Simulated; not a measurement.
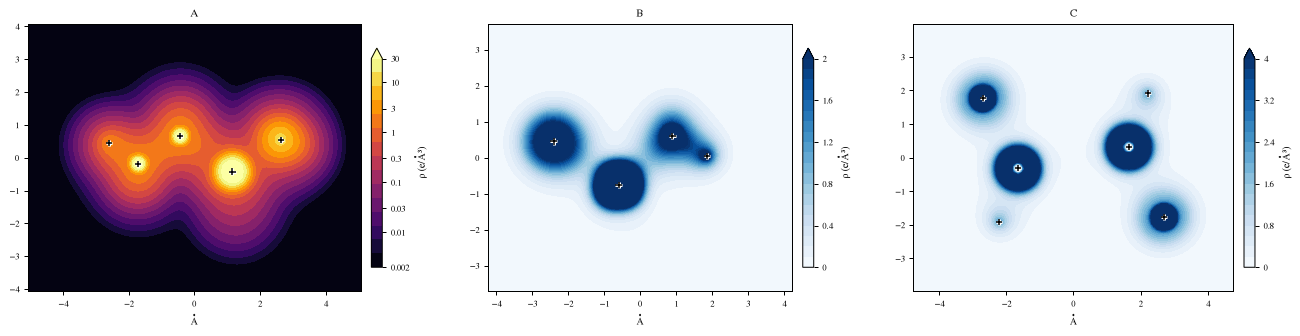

The total electron density of 3 systems, each on a plane through atoms (crosses mark nuclei in the plane).

Method: isolated molecule in a Gaussian basis; Kohn-Sham density functional theory, functional PBE0.

System 1: CH₃Cl₃Ti (SMILES [CH3][Ti]([Cl])([Cl])[Cl]), the plane of atoms C1, Ti5 and Cl4. Geometry: PBE0-D4/def2-SVP.

```yaml
atoms:
  - { symbol: C, position_ang: [-0.7328, -0.2077, 0.7505] }
  - { symbol: Cl, position_ang: [2.1904, -1.3254, -0.3182] }
  - { symbol: Cl, position_ang: [-0.4053, -0.0746, -2.5376] }
  - { symbol: Cl, position_ang: [1.2951, 2.1992, -0.2648] }
  - { symbol: Ti, position_ang: [0.6520, 0.1654, -0.6588] }
  - { symbol: H, position_ang: [-1.1037, -1.2351, 0.6036] }
  - { symbol: H, position_ang: [-0.2546, -0.1022, 1.7379] }
  - { symbol: H, position_ang: [-1.5490, 0.5233, 0.6315] }
```

System 2: C₂H₈GeO₃, the plane of atoms C1, C2 and Ge3. Geometry: PBE0-D4/def2-SVP.

```xyz
14

C     0.8912   -1.1263    1.3762
C     0.6815   -0.9890   -0.1275
Ge   -0.4206    0.5274   -0.5765
O    -2.0762    0.3136    0.0257
O     0.1915    2.0224    0.1617
O    -0.5100    0.8011   -2.3269
H     1.5269   -1.9930    1.6146
H    -0.0669   -1.2621    1.9010
H     1.3740   -0.2306    1.7957
H     0.1930   -1.8803   -0.5530
H     1.6364   -0.8659   -0.6632
H    -2.3590    1.0870    0.5270
H     0.3519    2.6973   -0.5074
H    -1.4264    0.8694   -2.6185
```

System 3: Cl₂F₂H₂In₂, the plane of atoms Cl2, In6 and H8. Geometry: PBE0-D4/def2-SVP; core potentials replace the inner electrons of In.

```yaml
atoms:
  - { symbol: Cl, position_ang: [-0.0701, 1.6585, 2.4084] }
  - { symbol: Cl, position_ang: [-2.4045, -1.9053, -2.4325] }
  - { symbol: F, position_ang: [-0.2489, -0.9605, 0.1280] }
  - { symbol: F, position_ang: [-2.2217, 0.7170, -0.1557] }
  - { symbol: In, position_ang: [-0.1621, 1.1647, 0.1298] }
  - { symbol: In, position_ang: [-2.3090, -1.4082, -0.1548] }
  - { symbol: H, position_ang: [0.5869, 1.8129, -1.2433] }
  - { symbol: H, position_ang: [-3.0559, -2.0544, 1.2204] }
```

Q: Match each panel to its system.

A: Panel A is system 2, C₂H₈GeO₃: the plane holds C, Ge, O and H. C–C (1.52 Å): ρ is about 1.6 e/Å³ halfway. Panel B is system 1, CH₃Cl₃Ti: the plane holds C, Cl, Ti and H. C–Ti (2.01 Å): ρ at the midpoint is about 0.9 e/Å³. Panel C is system 3, Cl₂F₂H₂In₂: the plane holds Cl, In and H. In–Cl (2.33 Å): ρ at the midpoint is about 0.53 e/Å³.

Time and hardware: 3 timed runs behind this (inputs of 8 to 14 atoms) took 11 to 14 s of wall time each, on 2 threads of Arm Neoverse V1 or Arm Neoverse V2. Launch command of the longest: `dft run input.yaml --threads 2 --pin off --max-ram 5220MiB --events-out events.jsonl --progress --plain --runs-dir runs`. The hosts were shared, so the times are rough. The program was a development build.
